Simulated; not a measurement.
# The band structure of 1T-CdCl₂ 3 layers

1T-CdCl₂ 3 layers; a = 3.852 Å in the plane. The bands below were calculated with the PBE functional (a plane-wave cutoff of 420 eV and 12 × 12 × 1 k-points). Zero is the top of the valence band.

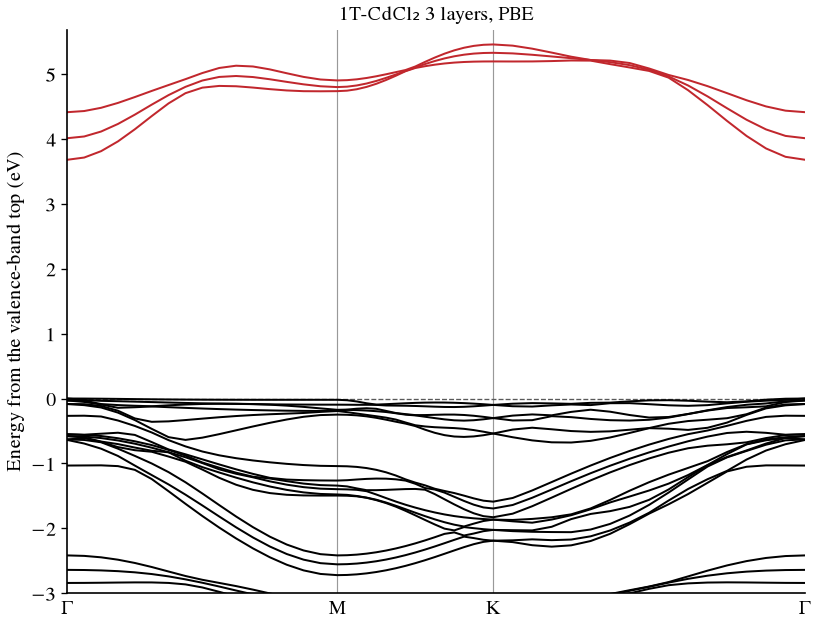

## Exercises

1. Where on the path is the highest filled state?
2. Where does the lowest empty state lie?
3. Is the gap on this path direct, and how large is it?

## Answers

1. At Γ.
2. At Γ.
3. Direct, 3.68 eV.

Gaps from PBE tend to fall short of measured ones, often by a third or more. Spin–orbit coupling isn't included.

Measured cost: 46 s on 4 threads of Intel Xeon at 2.50GHz (Skylake/Cascade Lake), shared host (SCF, bands and DOS, PBE-D3(BJ), CdCl2, 9 atoms, k-mesh 12×12×1, cutoff 420 eV).
